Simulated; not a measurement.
# Stretching the linear Ca chain, part 3 of 3

Aim: how do moment and conductance of the linear Ca chain follow its length?

DFT RPBE, plane waves, PAW; relaxation of a chain's period (the session's first sound run).

So far, conductance of the lead as this run defines it (G₀): step 3 (the chain at a fixed length, period over the relaxed period …) 1.23; step 6 (period over the relaxed period 1, k-mesh 1×1×20) 0.0140; step 7 (period over the relaxed period 1.04, k-mesh 1×1×19) 0.0311; step 8 (period over the relaxed period 1.08, k-mesh 1×1×19) 0.00328; step 9 (period over the relaxed period 1.13, k-mesh 1×1×18) 1.8e-4.

### Step 10. At a set period, period over the relaxed period 1.2, k-mesh 1×1×17

Level of this step: DFT RPBE, plane waves, PAW; channels and complex bands of a perfect chain.

The period is set to 1.2 times the relaxed one: longer bonds narrow the bands.

The cell differs from the one that the last finished run ended in (c 4.624 → 4.911 Å).

Input file input.yaml:

```yaml
crystal:
  lattice:
    - [7.5, 0.0, 0.0]
    - [0.0, 7.5, 0.0]
    - [0.0, 0.0, 4.9108422912]
  atoms:
    - { symbol: Ca, position: [0.5, 0.5, 0.0], spin: 0.5 }
magnetization:
  spin_polarized: true
kpoints:
  mp_grid: { grid: [1, 1, 17] }
scf:
  occupations: { method: fermi_dirac, width: 0.05 }
hamiltonian:
  xc: rpbe
output:
  transmission:
    e_range: [-2, 2]
    de: 0.035
    kmesh: [1, 1]
    reduced_basis: true
    leads: [[0, 0]]
  stress: true
```

Run with:

```console
$ dft run input.yaml --threads 4 --pin off --max-ram 8192MiB --backend cpu --events-out ev --progress --plain --runs-dir out
```

Numbers of over 12 decimals in the logs are rounded to 6 here.

What it wrote:

```text
[...]
Crystal: 1 atoms, lattice volume = 276.235 Å³
Basis set: ecut = 420 eV, 5401 PW (Γ)
Bands: 10, of which v1, the nominal top of the filled ones, is band 5 counted from 1 (4 counted from 0)
Symmetry: 16 space group operations
[...]
k-points: 9 of 17
[...]
Starting moments: Σ|m| = 0.5 μB on 1 of 1 site
[...]
--- Transmission ---
  basis      : 497 plane waves across, 7 finite elements along
  points     : 1, standing for a mesh of 1 x 1
[...]
crystal 0  : Ca1, at the sites [0, 0], period 4.9108 Å: whole cells are its period
[...]
filled         : 0.0 meV over the level at which it is neutral
    channels       : 0.000000e0 up, 0.000000e0 down
[...]
slowest decay  : 0.0848 /Å at (0.0000, 0.0000)
[key lines of the parts left out:]
SCF converged after 14 iterations
Magnetization: -0.0000 μB (5.0000 up, 5.0000 down)
Free energy (F): -1819.904112 eV
Fermi energy:    -1.398578 eV
P = ⅓ Tr σ = -0.4635 GPa (-4.635 kbar)
```

The job ended after 68 s (4 threads of Arm Neoverse V2, shared host; peak memory 0.48 GiB).

At the computed energy nearest the Fermi level there are 0 spin-up and 0 spin-down channels, and the thermal average gives 3.1e-6 G₀. The change of length costs 0.092 eV a cell and leaves no moment.

Between step 3 and this run (period over the relaxed period 1.2 and k-mesh 1×1×17) the value for the conductance of the lead as this run defines it moves from 1.23 G₀ to 3.1e-6 G₀ (-100 %).

### Step 11. At a set period, period over the relaxed period 1.3, k-mesh 1×1×16

The period is set to 1.3 times the relaxed one: longer bonds narrow the bands.

The cell differs from the one that the last finished run ended in (c 4.911 → 5.320 Å).

Edit input.yaml of step 10 so:

```diff
@@ -4,3 +4,3 @@
     - [0.0, 7.5, 0.0]
-    - [0.0, 0.0, 4.9108422912]
+    - [0.0, 0.0, 5.3200791488]
   atoms:
@@ -10,3 +10,3 @@
 kpoints:
-  mp_grid: { grid: [1, 1, 17] }
+  mp_grid: { grid: [1, 1, 16] }
 scf:
```

What it wrote:

```text
[...]
Crystal: 1 atoms, lattice volume = 299.254 Å³
Basis set: ecut = 420 eV, 5913 PW (Γ)
Bands: 10, of which v1, the nominal top of the filled ones, is band 5 counted from 1 (4 counted from 0)
Symmetry: 16 space group operations
[...]
k-points: 9 of 16
[...]
Starting moments: Σ|m| = 0.5 μB on 1 of 1 site
[...]
--- Transmission ---
  basis      : 497 plane waves across, 7 finite elements along
  points     : 1, standing for a mesh of 1 x 1
[...]
crystal 0  : Ca1, at the sites [0, 0], period 5.3201 Å: whole cells are its period
[...]
filled         : 0.0 meV over the level at which it is neutral
    channels       : 0.000000e0 up, 0.000000e0 down
[...]
slowest decay  : 0.1237 /Å at (0.0000, 0.0000)
[key lines of the parts left out:]
SCF converged after 13 iterations
Magnetization: -0.0000 μB (5.0000 up, 5.0000 down)
Free energy (F): -1819.851877 eV
Fermi energy:    -1.579776 eV
P = ⅓ Tr σ = -0.4140 GPa (-4.140 kbar)
```

Elapsed: 65 s, on 4 threads; peak memory 0.47 GiB; 3.7 min of CPU time.

The open channels of the lead by energy, zero at the Fermi level:

| energy (eV) | spin up | spin down |
| --- | --- | --- |
| -1.5100 | 0 | 0 |
| -1.2650 | 1 | 1 |
| -0.9850 | 1 | 1 |
| -0.7400 | 1 | 1 |
| -0.4950 | 1 | 1 |
| -0.2500 | 0 | 0 |
| -0.0050 | 0 | 0 |
| 0.2400 | 0 | 0 |
| 0.4850 | 0 | 0 |
| 0.7650 | 3 | 3 |
| 1.0100 | 2 | 2 |
| 1.2550 | 1 | 1 |
| 1.5000 | 1 | 1 |
| 1.7450 | 3 | 3 |

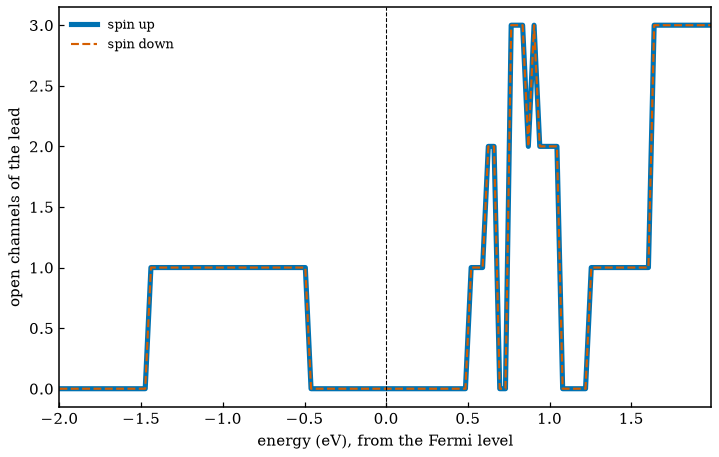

Open channels of the lead, plotted against energy.

At the computed energy nearest the Fermi level there are 0 spin-up and 0 spin-down channels, and the thermal average gives 1.1e-8 G₀. The change of length costs 0.144 eV a cell and leaves no moment.

### Step 12. The series together

Times are for 4 threads of Arm Neoverse V2, shared host. The series side by side:

```
no.  period over the relaxed period  conductance of the lead as this run defines it (G₀)  absolute moment (μB)  energy at zero smearing less the lowest (eV)  time  memory (GiB)
  1                            0.88                                                1.233                0.1700                                        0.1205  34 s          0.48
  2                            0.92                                                1.014                     0                                       0.05099  29 s          0.44
  3                            0.96                                              0.05889                0.2145                                       0.01280  67 s           0.5
  4                               1                                              0.01404                0.3068                                             0  76 s           0.5
  5                            1.04                                              0.03106                     0                                      0.005467  67 s          0.52
  6                            1.08                                             0.003284                     0                                       0.02164  58 s          0.49
  7                            1.13                                              1.81e-4                     0                                       0.04964  55 s          0.47
  8                             1.2                                              3.08e-6                     0                                       0.09188  68 s          0.48
  9                             1.3                                              1.11e-8                     0                                        0.1441  65 s          0.47
```

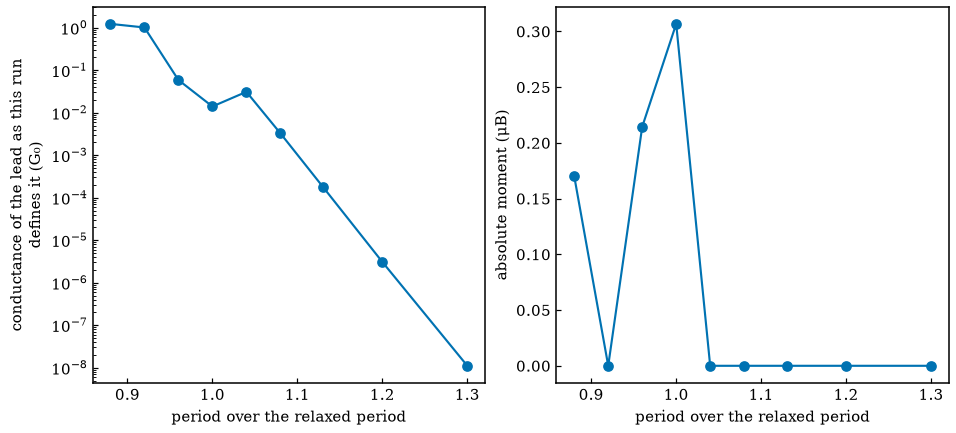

The series as plots.

### Step 13. Outcome

| Quantity | Value |
| --- | --- |
| relaxed cell length | 4.092 Å |
| conductance at period × 0.88 | 1.23 G₀ |
| conductance at period × 1.0 | 0.0140 G₀ |
| conductance at period × 1.13 | 1.8e-4 G₀ |
| conductance at period × 1.3 | 1.1e-8 G₀ |
| absolute moment at period × 0.88 | 0.170 μB |
| absolute moment at period × 1.0 | 0.307 μB |
| absolute moment at period × 1.3 | 0 μB |

What this shows: The conductance goes from 1.23 G₀ at the shortest period to 1.1e-8 G₀ at the longest, while the magnetic state changes too. Transport is coherent and elastic here: the atoms are frozen, so scattering by vibrations plays no part. No search over magnetic orders was made; another may lie lower. The box is narrow for bonds this long, so the chain feels its sideways images. One term of the program's error estimate for a conductance, of a junction or of the perfect wire, reaches 23 % in this session. For the perfect chain only parallel moments were started; its antiparallel and spiral orders were not tested. Conductances of a perfect chain off the multiples of half a G0 come from band edges within the thermal window; the square box also splits pairs of bands that an isolated chain keeps degenerate, which moves such edges. The lead's cell of one atom keeps the chain straight and evenly spaced; a zigzag or dimerised form may lie lower.

[Logs are printed without paths, hosts, clocks, repeated set-up lines and the standing remarks that a program may print on its own settings, such as how far it seeks lower states.]

[Hosts, paths, dates, database ids (printed as entryN), source tags and the programs' standing remarks are cut or masked in the printed files.]
